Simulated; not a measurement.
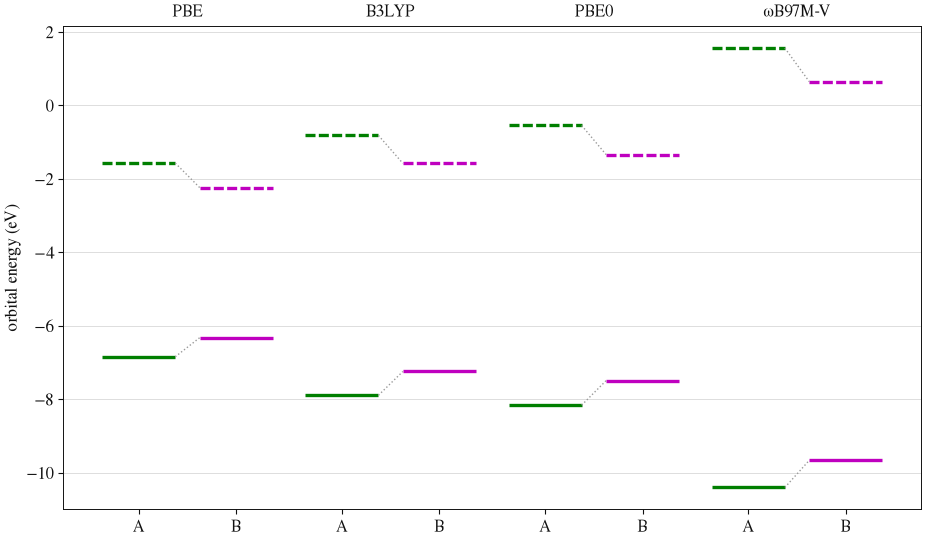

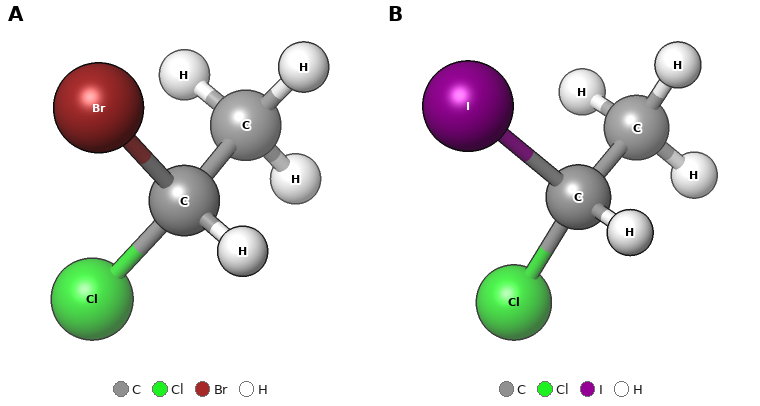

One change: A, C₂H₄BrCl (SMILES C[C@H](Cl)Br), becomes B, C₂H₄ClI (SMILES C[C@H](Cl)I). Br on C is replaced by I. HOMO (solid) and LUMO (dashed) computed in def2-TZVPP at PBE0-D4/def2-TZVP geometries, both minima by their frequencies, gas phase. Empty levels above zero depend strongly on the basis.

Question: What does the change do to HOMO and LUMO?

Answer: PBE: the HOMO rises by 0.52 eV, the LUMO falls by 0.67 eV, and the separation goes from 5.27 to 4.09 eV. B3LYP: the HOMO rises by 0.65 eV, the LUMO falls by 0.76 eV, and the separation goes from 7.07 to 5.67 eV. PBE0: the HOMO rises by 0.67 eV, the LUMO falls by 0.79 eV, and the separation goes from 7.61 to 6.16 eV. ωB97M-V: the HOMO rises by 0.74 eV, the LUMO falls by 0.91 eV, and the separation goes from 11.96 to 10.31 eV.

Question: Do the functionals agree on the effect?

Answer: They agree on the direction for both levels; the HOMO shift lies between 0.52 and 0.74 eV and the LUMO shift between −0.91 and −0.67 eV, while the separations themselves differ by up to 6.7 eV between functionals.

Known limits of this run: core potentials past krypton; spin-orbit coupling is left out, and with I it can shift these values.
